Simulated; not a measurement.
System: CoGe4Ru3.

```
CELL_PARAMETERS angstrom
6.82208 0.00000 0.00000
-3.41104 5.90809 0.00000
0.00000 0.00000 8.46251
ATOMIC_POSITIONS crystal
Co 0.33333 0.66667 0.29328
Co 0.00000 0.00000 0.62662
Co 0.66667 0.33333 0.95995
Ge 0.33333 0.66667 0.00616
Ge 0.00000 0.00000 0.33950
Ge 0.66667 0.33333 0.67283
Ge 0.94759 0.38418 0.22233
Ge 0.61426 0.71752 0.55567
Ge 0.28093 0.05085 0.88900
Ge 0.61582 0.56341 0.22233
Ge 0.28248 0.89674 0.55567
Ge 0.94915 0.23008 0.88900
Ge 0.43659 0.05241 0.22233
Ge 0.10326 0.38574 0.55567
Ge 0.76992 0.71907 0.88900
Ru 0.74179 0.99339 0.12230
Ru 0.40846 0.32672 0.45563
Ru 0.07512 0.66005 0.78896
Ru 0.00661 0.74840 0.12230
Ru 0.67328 0.08174 0.45563
Ru 0.33995 0.41507 0.78896
Ru 0.25160 0.25821 0.12230
Ru 0.91826 0.59154 0.45563
Ru 0.58493 0.92488 0.78896
```

Space group R3; a structure generated by program, which may or may not match a known phase; spin-polarised.

Theory: DFT PBE, scalar-relativistic, plane waves, PAW.

What can the converged valence pseudo-density, electron localisation function and spin density tell about the bonding?

Answer. Co–Ge (2.43 Å): ρ at the midpoint is about 0.41 e/Å³; the ELF is about 0.40 at the midpoint.
Ge–Ru (2.53 Å): ρ is about 0.46 e/Å³ halfway; the ELF is about 0.40 at the midpoint.
The largest spin moments sit on Co: +0.7 μB (×3) in one cell of 24 atoms, with smaller moments on Ru (up to +0.13 μB): parallel main moments, as they must be, since the calculation's own cell holds one magnetic site. The cell of the calculation (8 atoms) carries 1.1 μB of net spin moment.
Bader's partition of the density gives Co +0.03, Ge +0.25 and Ru −0.34 e.

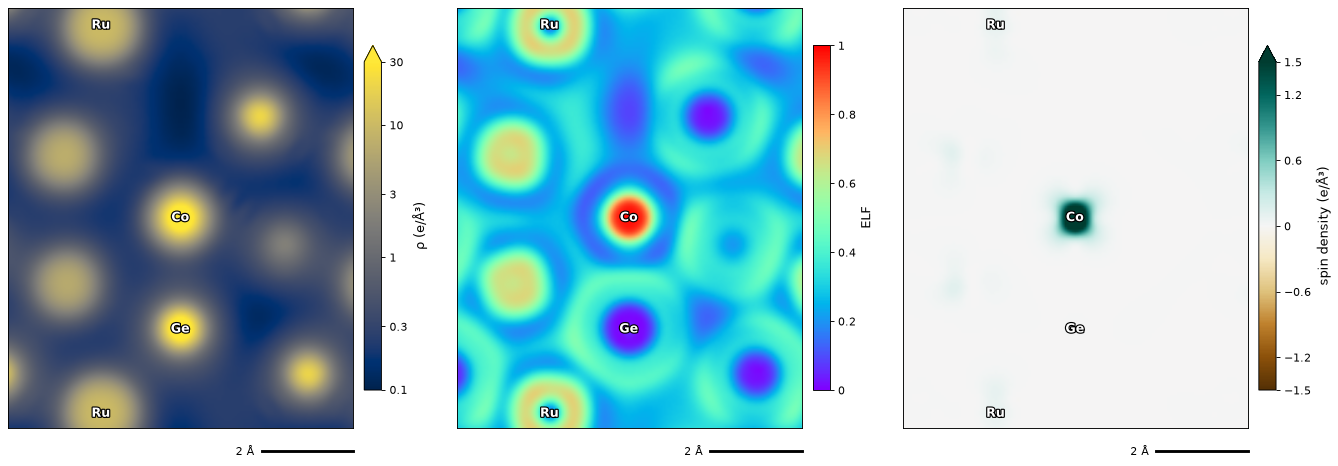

Computed valence pseudo-density, electron localisation function and spin density on the (010) plane of the conventional cell, in this order. Atoms just off the plane (Ge, 0.3 Å away and Ru, 0.4 Å away) can leave unmarked features too.

In a PAW calculation such maps are meaningful between the atoms, not at the nuclei.

A run of the calculation behind this (8 atoms in its input, 3 SCF iterations) needed 9.7 min (wall time) on 4 threads of Arm Neoverse V1, with a peak memory of 4.1 GiB. Launch command: `dft run input.yaml --threads 4 --pin off --max-ram 8192MiB --backend cpu --events-out ev --progress --plain --runs-dir out`. The host was shared, so the time is rough. The program was a development build.
